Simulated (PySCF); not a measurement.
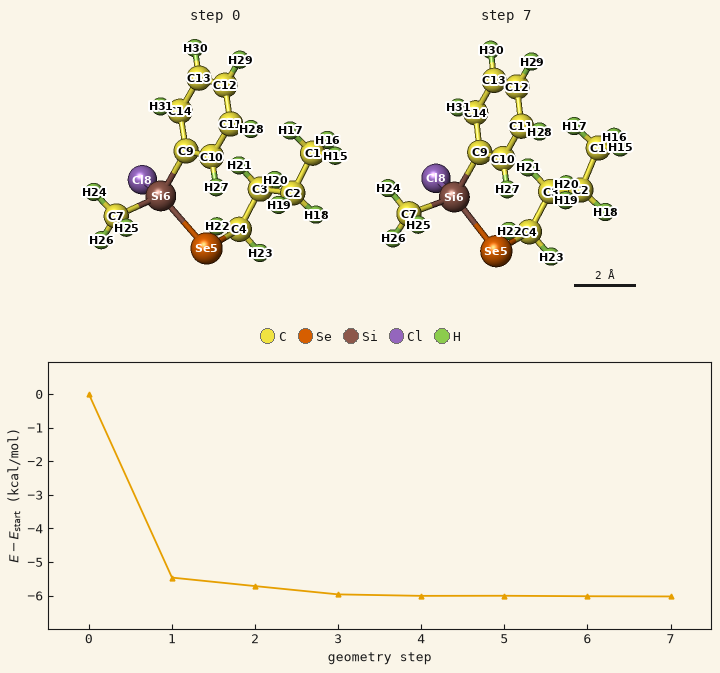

First and last geometry of a relaxation of C₁₁H₁₇ClSeSi, with the history of the run. Style: ball-and-stick. Shown at a tilt.

The start comes from GFN2-xTB. Its atoms were then displaced at random by about 0.01 Å.

Computed with PySCF 2.14.0, density-fitted response routines, PBE0-D3(BJ)/def2-SVP geometry optimisation, gas phase. 

### What do the curves and the structures tell?

It converged. Over 7 geometry steps the energy falls by 6.02 kcal/mol. The largest move after the best rigid fit is that of H15, 0.34 Å. Largest moves by element: H 0.34 Å, C 0.25 Å, Se 0.10 Å, Cl 0.10 Å, Si 0.09 Å. Among the contacts that change: Si6–Cl8 2.043 → 2.091 Å, C4–H23 1.059 → 1.101 Å, Se5–Si6 2.306 → 2.270 Å, Si6–C7 1.898 → 1.865 Å. Bond angles that change, for instance: C2–C3–C4 111.6° → 115.5°, C3–C4–Se5 112.8° → 116.1°, Se5–Si6–C9 109.4° → 112.5°.

Run time: the PBE0-D3(BJ)/def2-SVP geometry optimisation behind this (31 atoms in its input) took 8.1 min of wall time on 2 threads of Intel Xeon Platinum 8259CL, with a peak memory of 3.3 GiB. The host was shared with other jobs.
